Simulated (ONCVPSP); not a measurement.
Pseudopotential generation for As

System: arsenic (As, Z = 33), core [Ar], reference valence 3d10 4s2 4p3, valence charge 15.
Method: ONCV potential, LDA (Perdew-Zunger), scalar-relativistic, made with ONCVPSP 4.0.1.

## Summary

- outcome: generated, with a ghost state
- cutoffs needed: 255 Ha and 289 Ha (the cutoffs at which the residual kinetic energy of the hardest occupied pseudo-wave falls to 1 and 0.1 mHa per electron)
- ghost test: GHOST(-) flagged for s at -269.1 eV, p at -240.6 eV; GHOST(+) flagged for s at 242.5 eV (flags above 300 eV left out)
- largest excitation error: -11 meV (all-electron minus pseudo) for 3d10 4s2 4p0, out of 4 test configurations
- rms error of d²Exc/dni dnj: 7.99 mHa without and 1.27 mHa with the model core
- range over which the phases arctan(r R′/R) at the test radius agree within 0.05 rad (a looser test near the poles than one of phase shifts): s: over the whole range computed; p: between about -3.0 and 1.1 Ha; d: over the whole range computed; f: not judged, local potential alone
- hardware: 1 CPU thread, shared host
- wall time: 2.4 s

## Notes

The potential has a bound ghost state, so it can't be used as it stands.

## Input
```
# ATOM AND REFERENCE CONFIGURATION
# atsym  z   nc   nv     iexc    psfile
  As 33.00    5    3        3      upf
#
#   n    l    f
    1    0    2.00
    2    0    2.00
    2    1    6.00
    3    0    2.00
    3    1    6.00
    3    2   10.00
    4    0    2.00
    4    1    3.00
#
# PSEUDOPOTENTIAL AND OPTIMIZATION
# lmax
    2
#
#   l,   rc,      ep,       ncon, nbas, qcut
    0    1.50    0.00    3    7    4.20
    1    1.40    0.00    4    7    6.80
    2    0.65    0.00    5    9   25.90
#
# LOCAL POTENTIAL
# lloc, lpopt,  rc(5),   dvloc0
    4    5    0.45    0.00
#
# VANDERBILT-KLEINMAN-BYLANDER PROJECTORs
# l, nproj, debl
    0    3    2.50
    1    1    2.20
    2    1    0.40
#
# MODEL CORE CHARGE
# icmod, fcfact, rcfact
    1    0.75    0.00
#
# LOG DERIVATIVE ANALYSIS
# epsh1, epsh2, depsh
   -3.00    5.00    0.02
#
# OUTPUT GRID
# rlmax, drl
    6.00    0.01
#
# TEST CONFIGURATIONS
# ncnf
    4
# nvcnf
#   n    l    f
    3
    3    2   10.00
    4    0    2.00
    4    1    2.00
#
    3
    3    2   10.00
    4    0    2.00
    4    1    1.00
#
    3
    3    2   10.00
    4    0    2.00
    4    1    0.00
#
    3
    3    2   10.00
    4    0    2.00
    4    1    2.50
#
```

Run as:
```bash
oncvpsp.x < As.dat > As.out
```

## The program's output (extracts)
```
ONCVPSP  (Optimized Norm-Conservinng Vanderbilt PSeudopotential)
scalar-relativistic version 4.0.1

#   n    l    f        energy (Ha)
    1    0    2.00    -4.2992288E+02
    2    0    2.00    -5.4548637E+01
    2    1    6.00    -4.7883678E+01
    3    0    2.00    -6.9639073E+00
    3    1    6.00    -4.9028388E+00
    3    2   10.00    -1.5028075E+00
    4    0    2.00    -5.4031407E-01
    4    1    3.00    -1.9651618E-01

Reference configufation results
  iterations    23
  all-electron total energy (Ha)   -2.25775089D+03

Begin loop to  construct optimized pseudo wave functions
and semi-local pseudopoentials for all angular momenta

   Wellstate for l =  0  n =  6
     eigenvalue =   1.9597
     asymptotic potential =   2.4597
     half-point radius =  3.7887

   Wellstate for l =  0  n =  6
     eigenvalue =   4.4597
     asymptotic potential =   4.9597
     half-point radius =  2.6309

Calculating optimized projector #   1

 for l=   0

    Fraction of norm inside rc  0.291906
    Optimizing pswf for qcut=   4.19 a_B^-1,  ecut=   8.76 Ha
    Residual kinetic energy error=  1.96D-03 Ha

    Energy error per electron        Cutoff
         Ha          eV             Ha
         0.01000     0.27211        6.60
         0.00100     0.02721       10.85
         0.00010     0.00272       51.96
         0.00001     0.00027       82.88

Calculating optimized projector #   2

 for l=   0

    Fraction of norm inside rc  0.089895
    Optimizing pswf for qcut=   4.19 a_B^-1,  ecut=   8.76 Ha
    Residual kinetic energy error=  4.77D-03 Ha

    Energy error per electron        Cutoff
         Ha          eV             Ha
         0.01000     0.27211        7.87
         0.00100     0.02721       16.91
         0.00010     0.00272       76.80
         0.00001     0.00027      129.25

Calculating optimized projector #   3

 for l=   0

    Fraction of norm inside rc  0.092432
    Optimizing pswf for qcut=   4.19 a_B^-1,  ecut=   8.76 Ha
    Residual kinetic energy error=  1.03D-01 Ha

    Energy error per electron        Cutoff
         Ha          eV             Ha
         0.01000     0.27211       18.57
         0.00100     0.02721       63.27
         0.00010     0.00272      107.72
         0.00001     0.00027      149.21

Calculating optimized projector #   1

 for l=   1

    Fraction of norm inside rc  0.105833
    Optimizing pswf for qcut=   6.80 a_B^-1,  ecut=  23.09 Ha
    Residual kinetic energy error=  7.46D-04 Ha

    Energy error per electron        Cutoff
         Ha          eV             Ha
         0.01000     0.27211        2.76
         0.00100     0.02721       21.71
         0.00010     0.00272       67.84
         0.00001     0.00027       84.06

Calculating optimized projector #   1

 for l=   2

    Fraction of norm inside rc  0.558030
    Optimizing pswf for qcut=  25.90 a_B^-1,  ecut= 335.28 Ha
    Residual kinetic energy error=  1.62D-06 Ha

    Energy error per electron        Cutoff
         Ha          eV             Ha
         0.01000     0.27211      211.81
         0.00100     0.02721      254.78
         0.00010     0.00272      288.53
         0.00001     0.00027      314.62

Construct Vanderbilt / Kleinmman-Bylander projectors

B matrix Hermiticity error, ll=   0
   1   2   -1.6222E-04
   1   3   -3.9879E-04
   2   3   -1.5075E-04

  Orthonormal projector coefficients  5.7508E+01  1.1914E+01  1.2479E+00

Model core correction analysis
  based on d2Exc/dn_idn_j

d2excae - all-electron derivatives

   -3.490677D-02   -5.148313D-03   -2.475410D-03
   -5.147944D-03   -7.256930D-03   -3.476629D-03
   -2.475424D-03   -3.477110D-03   -1.695723D-03

d2excps - pseudofunction derivatives with no core correction

   -5.881887D-02   -5.970851D-03   -2.782090D-03
   -5.970626D-03   -8.329570D-03   -3.998750D-03
   -2.782235D-03   -3.999273D-03   -1.938866D-03

rms 2nd derivative error    7.993642E-03

Polynomial model core charge

d2excps - pseudofunction derivatives with core correction

   -3.862541D-02   -4.690432D-03   -2.179816D-03
   -4.690062D-03   -7.424887D-03   -3.586933D-03
   -2.179827D-03   -3.587410D-03   -1.749491D-03

rms 2nd derivative error    1.268323E-03

Pseudoatom total energy -112.802369

Diagnostic tests using Vanderbilt-Kleinman-Bylander pseudopotentials
  1 or more projectors used as specified by nproj input data

   l    rcore       rmatch      e in        delta e   norm test  slope test

   0   1.5009734   1.5465462  -0.5403141   0.0000329   1.0000241   0.9992175
   0   1.5009734   1.5465462   1.9596859   0.0002471   1.0003409   1.0003409
   0   1.5009734   1.5465462   4.4596859   0.0000876   1.0002726   1.0002726

   1   1.4053846   1.4480552  -0.1965162   0.0000057   1.0000179   1.0000091

   2   0.6535122   0.6733542  -1.5028075   0.0000374   1.0000120   1.0000313

 Testing for bound ghosts
   n   l    E NL Schr. Eq   E Basis Diag.   E Cutoff

       0                       -9.889440    115.52  WARNING - GHOST(-)
   1   0       -0.540281       -0.530074    115.52

       1                       -8.843618     76.68  WARNING - GHOST(-)
   2   1       -0.196511       -0.132544     76.68

   3   2       -1.502770       -1.463686    805.40

 Testing for highly-localized positive-energy ghosts
       l    <radius>/rc     E Basis Diag.   E Cutoff

       0        0.535264        8.912595    115.52  WARNING - GHOST(+)

       0        0.991693       58.776782    115.52  WARNING - GHOST(+)

Test configuration 0

   n   l     f        eae           eps        diff
   1   0  2.0000 -429.92288395
   2   0  2.0000  -54.54863670
   2   1  6.0000  -47.88367816
   3   0  2.0000   -6.96390735
   3   1  6.0000   -4.90283876
   3   2 10.0000   -1.50280753   -1.50277009    3.74D-05
   4   0  2.0000   -0.54031407   -0.54028113    3.29D-05
   4   1  3.0000   -0.19651618   -0.19651052    5.65D-06

    Total energies and differences
      AE_ref= -2.25775089D+03  AE_tst= -2.25775089D+03  dif=  0.00D+00
      PS_ref= -1.12802369D+02  PS_tst= -1.12802369D+02  dif=  2.84D-14
      PSP excitation error= -2.84D-14

Test configuration 1

   n   l     f        eae           eps        diff
   1   0  2.0000 -430.28737773
   2   0  2.0000  -54.91002428
   2   1  6.0000  -48.24549351
   3   0  2.0000   -7.32431191
   3   1  6.0000   -5.26317712
   3   2 10.0000   -1.86229977   -1.86009751    2.20D-03
   4   0  2.0000   -0.86755104   -0.86735376    1.97D-04
   4   1  2.0000   -0.49775761   -0.49765862    9.90D-05

    Total energies and differences
      AE_ref= -2.25775089D+03  AE_tst= -2.25740819D+03  dif=  3.43D-01
      PS_ref= -1.12802369D+02  PS_tst= -1.12459671D+02  dif=  3.43D-01
      PSP excitation error=  1.69D-06

Test configuration 2

   n   l     f        eae           eps        diff
   1   0  2.0000 -430.72348957
   2   0  2.0000  -55.33967928
   2   1  6.0000  -48.67600234
   3   0  2.0000   -7.75157897
   3   1  6.0000   -5.69025512
   3   2 10.0000   -2.28762097   -2.28206482    5.56D-03
   4   0  2.0000   -1.24128072   -1.24103452    2.46D-04
   4   1  1.0000   -0.84367331   -0.84363997    3.33D-05

    Total energies and differences
      AE_ref= -2.25775089D+03  AE_tst= -2.25674073D+03  dif=  1.01D+00
      PS_ref= -1.12802369D+02  PS_tst= -1.11792211D+02  dif=  1.01D+00
      PSP excitation error= -1.11D-06

Test configuration 3

   n   l     f        eae           eps        diff
   1   0  2.0000 -431.21965938
   2   0  2.0000  -55.82549793
   2   1  6.0000  -49.16316711
   3   0  2.0000   -8.23322218
   3   1  6.0000   -6.17154560
   3   2 10.0000   -2.76610489   -2.75679241    9.31D-03
   4   0  2.0000   -1.64866410   -1.64896359   -2.99D-04

    Total energies and differences
      AE_ref= -2.25775089D+03  AE_tst= -2.25571028D+03  dif=  2.04D+00
      PS_ref= -1.12802369D+02  PS_tst= -1.10761338D+02  dif=  2.04D+00
      PSP excitation error= -4.20D-04

Test configuration 4

   n   l     f        eae           eps        diff
   1   0  2.0000 -430.09509709
   2   0  2.0000  -54.71967650
   2   1  6.0000  -48.05488313
   3   0  2.0000   -7.13460481
   3   1  6.0000   -5.07351579
   3   2 10.0000   -1.67316523   -1.67222241    9.43D-04
   4   0  2.0000   -0.69701865   -0.69690690    1.12D-04
   4   1  2.5000   -0.34056729   -0.34051513    5.22D-05

    Total energies and differences
      AE_ref= -2.25775089D+03  AE_tst= -2.25761724D+03  dif=  1.34D-01
      PS_ref= -1.12802369D+02  PS_tst= -1.12668716D+02  dif=  1.34D-01
      PSP excitation error= -5.78D-06
```

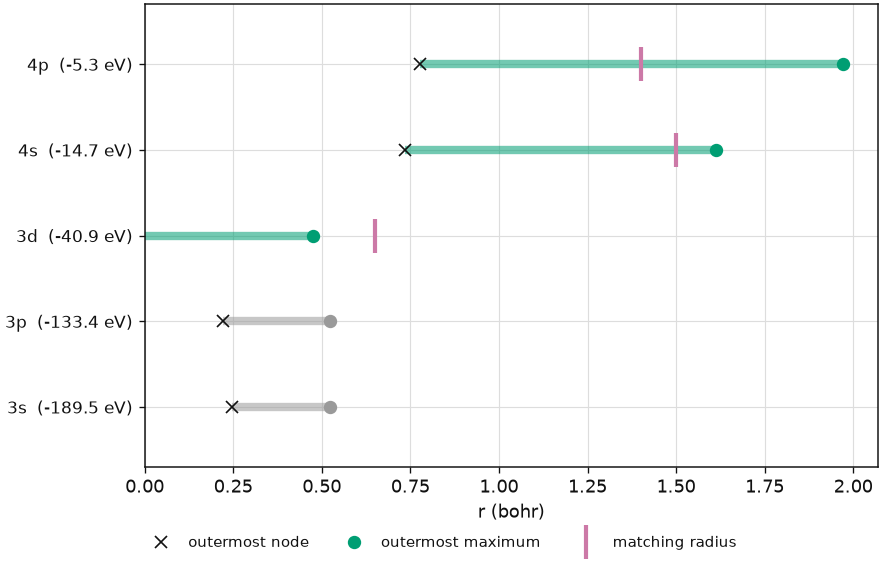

*Outer shells of the all-electron reference atom: each bar runs from the outermost node (or the nucleus) to the outermost maximum of u(r); the tick is the radius chosen for the pseudo-wave. Shells without a tick have no pseudo-wave of their own. Levels, nodes and maxima are from ld1.x, scalar-relativistic.*

- Radii against the shells: 3d: 0.65 bohr, outside the maximum; 4s: 1.50 bohr, between node and maximum; 4p: 1.40 bohr, between node and maximum.

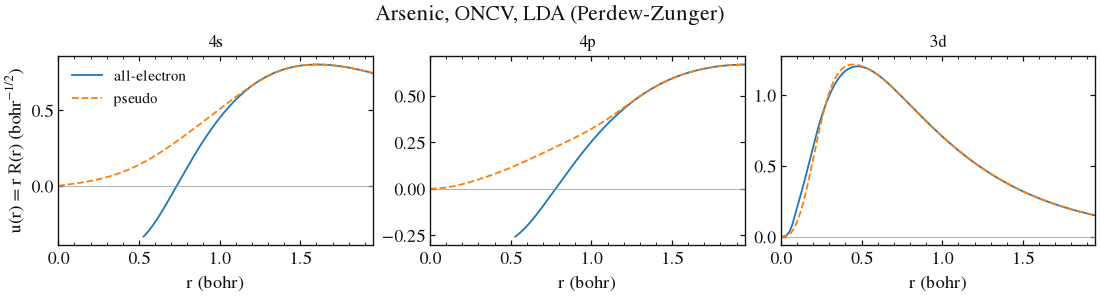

*Partial waves u(r) = r R(r), all-electron (solid) and pseudo (dashed). The innermost oscillations of some all-electron curves aren't drawn. Reference configuration 3d10 4s2 4p3.*

- Matching radii: 4s at 1.50 bohr; 4p at 1.40 bohr; 3d at 0.65 bohr. The curves merge smoothly, so the plot gives these only roughly.
- Nodes of the pseudo-waves: 4s has no node; 4p has no node; 3d has no node. The potential isn't sound: its ghost test gives GHOST(-) flagged for s at -269.1 eV, p at -240.6 eV; GHOST(+) flagged for s at 242.5 eV (flags above 300 eV left out).

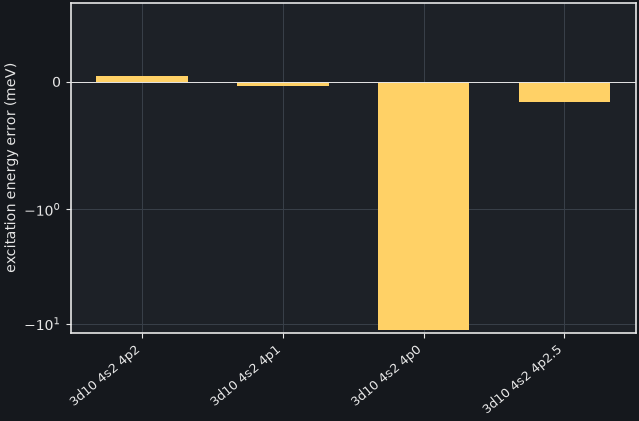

*Errors, all-electron minus pseudo, of the energies of valence configurations relative to the unpolarised reference 3d10 4s2 4p3.*

- Worst configuration: 3d10 4s2 4p0 (charge +3): the error is -11 meV on an all-electron energy of +55.53 eV relative to the reference, or 0.021 %.
- Errors in meV: 3d10 4s2 4p2: 0.0; 3d10 4s2 4p1: 0.0; 3d10 4s2 4p0: -11; 3d10 4s2 4p2.5: -0.2.

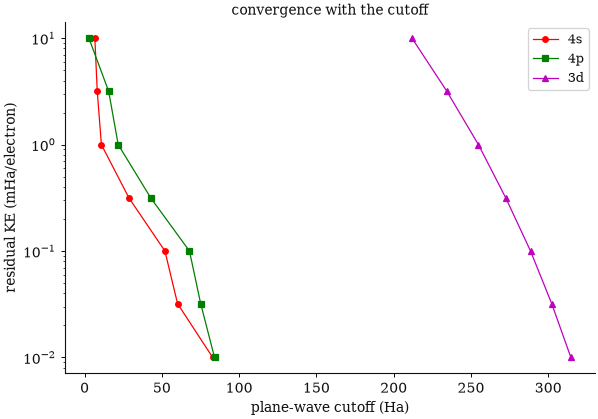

*Residual kinetic energy of the pseudo-waves (the first of each channel, and further valence shells) beyond the plane-wave cutoff, as the generator prints it.*

- Cutoffs for the occupied states: 255 Ha for 1 mHa and 289 Ha for 0.1 mHa per electron. The first is set by 3d.
- Cutoffs for 1 mHa per electron: 3d: 255 Ha; 4p: 22 Ha; 4s: 11 Ha.
- Hardest wave at 1 mHa per electron: 3d, with rc = 0.65 bohr and qcut = 25.9 1/bohr. The optimisation minimises, but can't always remove, the kinetic energy above qcut²/2 = 335.4 Ha, and a larger rc would as a rule soften the wave at some cost in transferability.

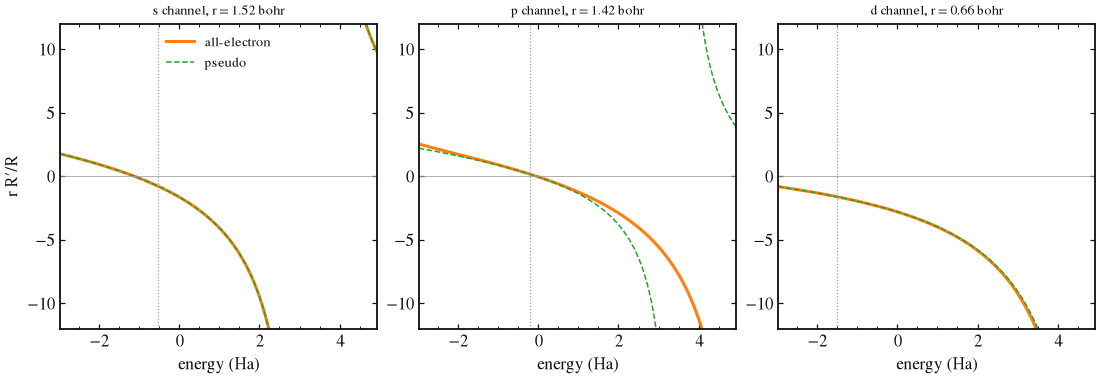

*Logarithmic derivatives r R′/R at the test radius against energy, all-electron atom (solid) and pseudo-atom (dashed). Here R(r) is the radial function. The dotted line marks the reference energy of the channel. Not drawn: f: not judged.*

- Zeros of the logarithmic derivative: s: all-electron -1.1 Ha, pseudo -1.1 Ha; p: all-electron -0.1 Ha, pseudo -0.1 Ha; d: all-electron nowhere, pseudo nowhere.
- Poles, where the radial function vanishes at the test radius: s: all-electron at 3.3 Ha, pseudo at 3.3 Ha; p: all-electron at no energy in the range, pseudo at 3.5 Ha; d: all-electron at no energy in the range, pseudo at no energy in the range.
